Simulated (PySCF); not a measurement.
| atom | x (Å) | y (Å) | z (Å) |
| --- | --- | --- | --- |
| B | 0.0000 | 0.0000 | -0.7379 |
| N | 0.0000 | 0.0000 | 0.5801 |

The calculation used PBE0/cc-pVTZ(-PP), non-relativistic Hamiltonian with scalar-relativistic core potentials where named, at a bond length of 1.318 Å (PySCF 2.14.0).

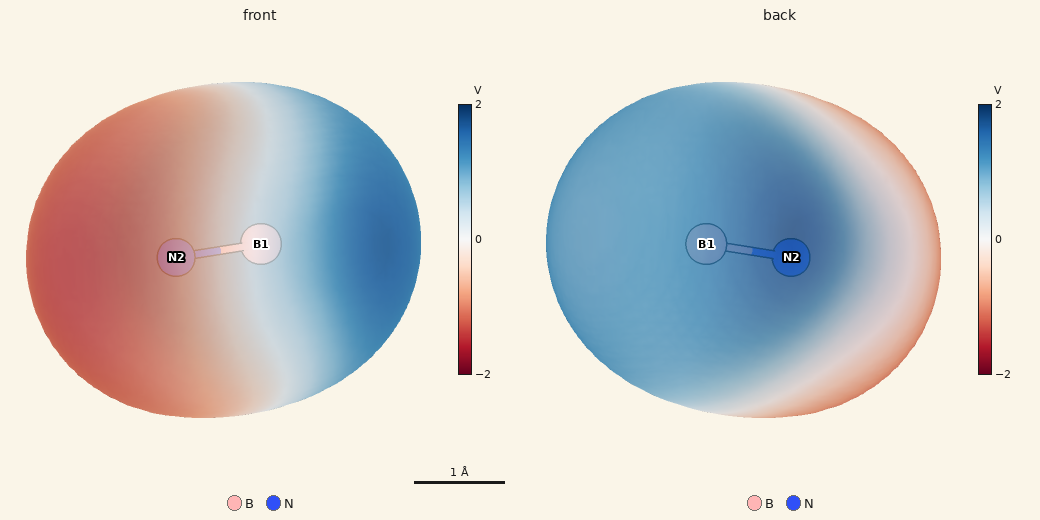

BN (triplet). The electrostatic potential painted on the density surface at 0.002 e/bohr³, seen from the front and from behind; red is negative and blue positive.

Where is the surface potential most negative and most positive?

The most negative region (about −1.4 V) lies over N2, the most positive (about +1.7 V) over B1. N2 is a likely acceptor of a hydrogen bond.
